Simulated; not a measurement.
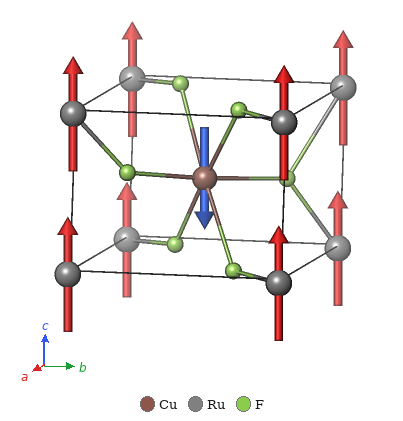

Ball-and-stick drawing of the structure, looking slightly off an axis. The frame is the simulation cell; atoms at its boundary are shown with their periodic copies. Arrows are the site magnetic moments above 0.25 μB (those induced on non-metal atoms are left out); longer means larger, and red and blue are up and down (without spin-orbit coupling the axis itself is arbitrary).

This is the lowest state found for CuRuF4. Theory: DFT, PAW plane waves, PBE+U. Numerical settings: a basis cut at 420 eV, 4×4×5 k-mesh, Fermi-Dirac smearing of 0.1 eV, U_eff = 4.07 eV on Cu d, U_eff = 1.25 eV on Ru d, around-mean-field double counting, collinear spins.

### What is the magnetic arrangement?

Ferrimagnetic (within this cell). Site moments: 1 Cu −0.6 μB and 1 Ru +0.9 μB. The net spin moment of the whole cell is 1.0 μB, including what lies between the atoms and on sites without an arrow.

The picture shows a known structure type with an atom taken out, added or moved, with the atoms shaken; the geometry isn't optimised. It was run through an electronic-structure code as a DFT input.

At this level of theory the cell isn't at rest (compressed, at 16 GPa and forces up to 3.3 eV/Å), so its distances can differ from those at equilibrium, the more so the softer the solid, and its magnetic state may change on relaxation.

The run behind this (6 atoms in its input) took 34 s of wall time on one thread (processor not recorded). The program was a development build.
